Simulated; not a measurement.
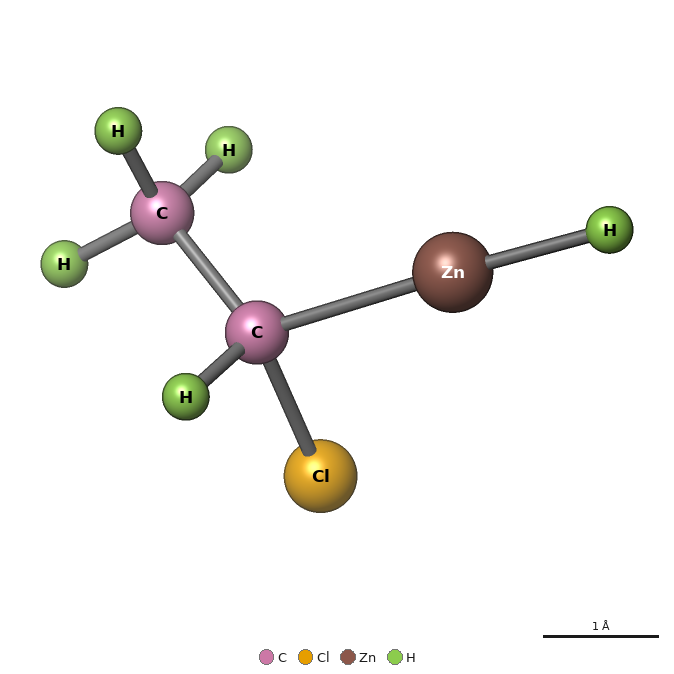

A ball-and-stick model of a molecule. Every bond is drawn as one stick, whatever its order.

Computed geometry: PBE0-D4/def2-TZVP optimisation. No frequency run is at hand to confirm it as a minimum.

Which formula does it have?

C2H5ClZn, 9 atoms: 2 carbon, 5 hydrogen, 1 chlorine and 1 zinc.

Which point group does it belong to?

C1.

Name some functional groups or characteristic bonds that it holds.

Among them: C–Cl bond.

The parts below concern this one geometry. Atoms keep their numbers from picture to picture.

Charges

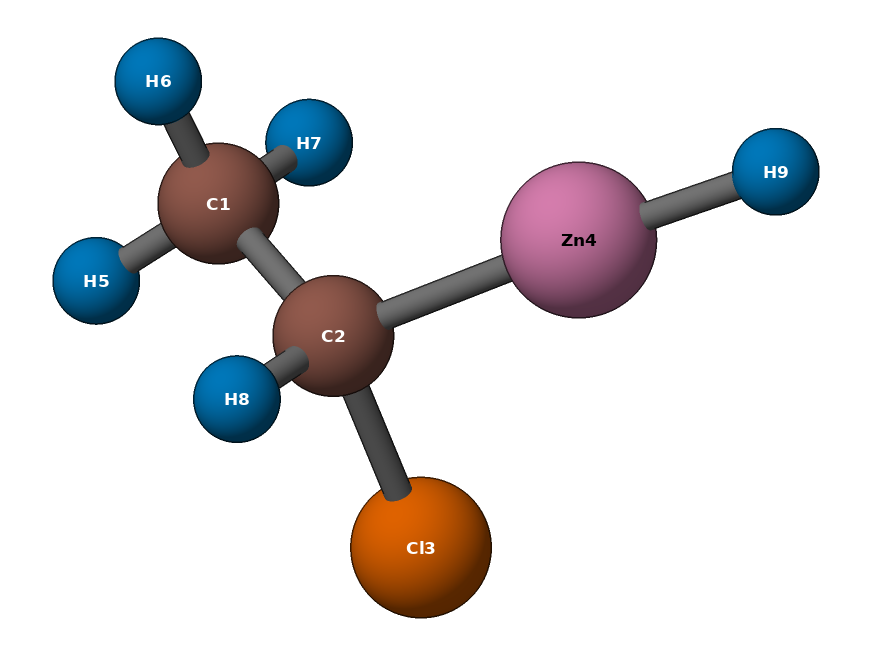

The questions are on Mulliken charges. No frequency run is at hand to confirm it as a minimum. Method: RKS PBE-D4/def2-TZVPP.

Which atom carries the highest charge (most positive or least negative)?

Zn4 (0.17 e).

And the lowest?

C1 (−0.28 e).

List the Mulliken charges.

| atom | value (e) |
| --- | --- |
| C1 | −0.28 |
| C2 | 0.02 |
| Cl3 | −0.19 |
| Zn4 | 0.17 |
| H5 | 0.09 |
| H6 | 0.08 |
| H7 | 0.09 |
| H8 | 0.11 |
| H9 | −0.09 |

Levels of theory compared

No frequency run is at hand to confirm it as a minimum. Program: an electronic-structure code.

At this fixed geometry, give HOMO energy (eV), HOMO–LUMO gap (eV) at these levels: B3LYP-D4/def2-TZVPP; PBE-D4/def2-TZVPP; PBE0-D4/def2-TZVPP; r2SCAN-D4/def2-TZVPP; ωB97M-V/def2-TZVPP; ωB97X-V/def2-TZVPP.

```tsv
level	HOMO energy (eV)	HOMO–LUMO gap (eV)
B3LYP-D4/def2-TZVPP	−6.89	6.01
PBE-D4/def2-TZVPP	−5.92	4.59
PBE0-D4/def2-TZVPP	−7.08	6.48
r2SCAN-D4/def2-TZVPP	−6.14	5.16
ωB97M-V/def2-TZVPP	−9.26	9.99
ωB97X-V/def2-TZVPP	−9.40	10.49
```

Dipole moment

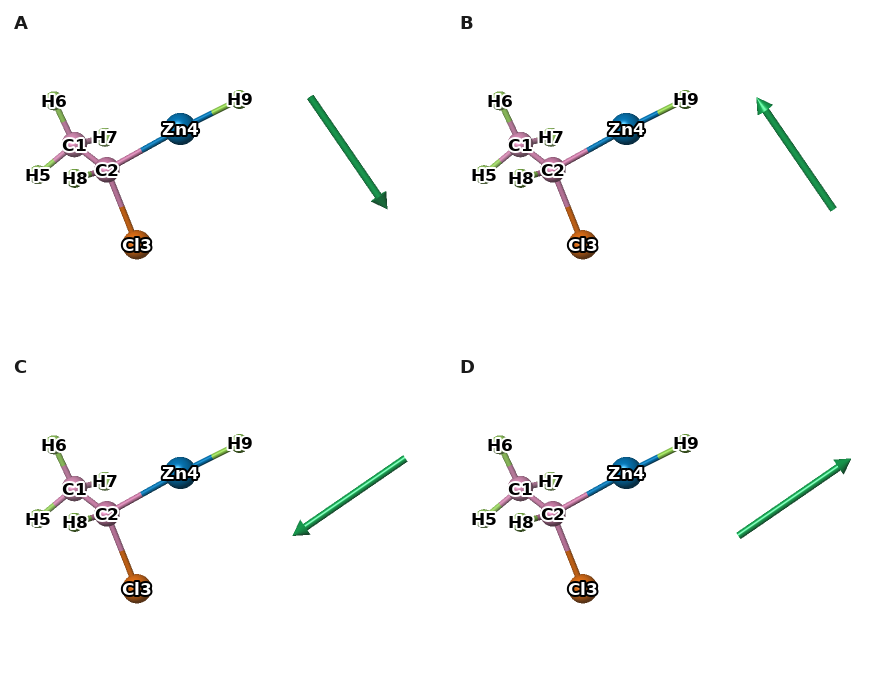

The same molecule four times, each with an arrow. No frequency run is at hand to confirm it as a minimum. Method: RKS PBE-D4/def2-TZVPP.

Which arrow points along the dipole moment, from the negative to the positive end?

B. The dipole moment is 1.90 D; it points from the side of Cl3 to the side of H6 (the outermost atoms at the two ends).

Mulliken values depend strongly on the basis set and can even reverse the polarity of a bond.

Wall-clock times with 9 atoms in the input: PBE-D4/def2-TZVPP single point, 2.6 s; PBE0-D4/def2-TZVPP single point, 3.2 s; B3LYP-D4/def2-TZVPP single point, 5.5 s; r2SCAN-D4/def2-TZVPP single point, 5.5 s; wB97X-V/def2-TZVPP single point, 8.5 s; wB97M-V/def2-TZVPP single point, 12 s; PBE0-D4/def2-TZVP relaxation, 26 s. They ran on 4 threads of Arm Neoverse V1. Launch command: `dft run in.yaml --threads 4 --pin off --events-out ev --progress --plain --max-ram 10444MiB`. The times give a sense of scale, and aren't a controlled comparison. The hosts were shared, and the program was a development build.
